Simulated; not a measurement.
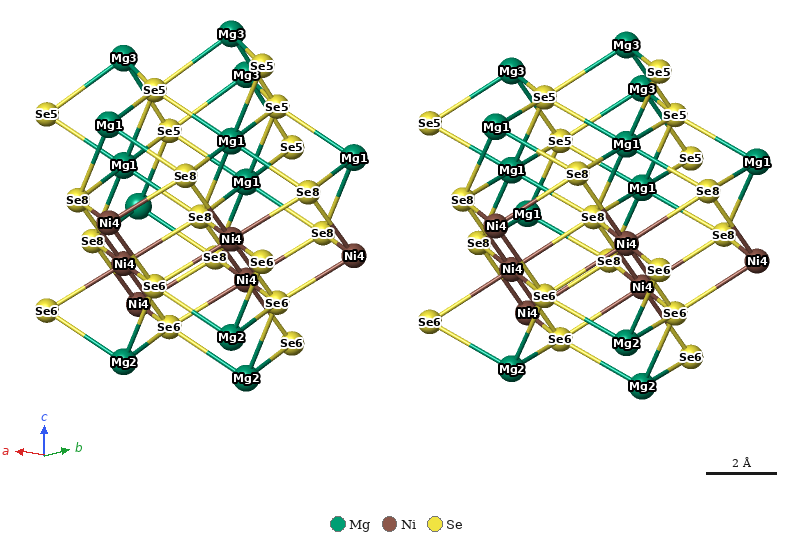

Two geometries of a crystal of Mg$_{3}$NiSe$_{4}$ (a generated structure, set up in P-3m1) (coarse preliminary run), drawn at one scale. One is the start of a relaxation, the other its converged end. A ball-and-stick model of the atoms within 5.8 Å of the atom that moves most (axes of the cell of the calculation), seen from a free direction.

Theory: DFT PBE, scalar-relativistic, plane waves, PAW. Settings: plane-wave cutoff 420 eV; k-point mesh 6 × 6 × 2; occupations gaussian; smearing width 0.1 eV; collinear spin; cell and atoms relaxed; force threshold 0.04 eV/Å; at most 70 steps.

Which of the two is the end point?

The left one is the relaxed one. Over 3 accepted moves (4 points after the start) the energy falls by 103 meV per atom. The largest force component goes from 0.85 to 0.023 eV/Å. Pressure: −4.59 GPa at the start and −0.05 GPa at the end. The SCF was repeated once at an unchanged geometry on a basis and grid sized afresh for the cell, which shifted the energy by 0.2 meV per atom at most. The largest moves relative to the cell, 0.21 Å, are those of Se6 and Se8. Se8 goes along −c. By element the largest moves are Se 0.21 Å, Mg 0.14 Å. Ni stays in place. The volume changes by −8.8 %, with a = b 4.096 → 3.844 Å (−6.1 %), c 11.983 → 12.401 Å (+3.5 %). Among the contacts that change: Ni4–Se6 2.799 → 2.591 Å, Mg1–Se5 2.799 → 2.748 Å. Bond angles that change, for instance: Mg1–Se5–Mg3 64.7° → 72.2°, Se5–Mg1–Se8 86.0° → 91.3°, Se5–Mg1–Se5 94.0° → 88.8°. The space group stays P-3m1 (No. 164). Cost: 2.4 min on 1 thread of Intel(R) Xeon(R) Processor @ 2.70GHz, on a shared host, peak memory 0.67 GiB.
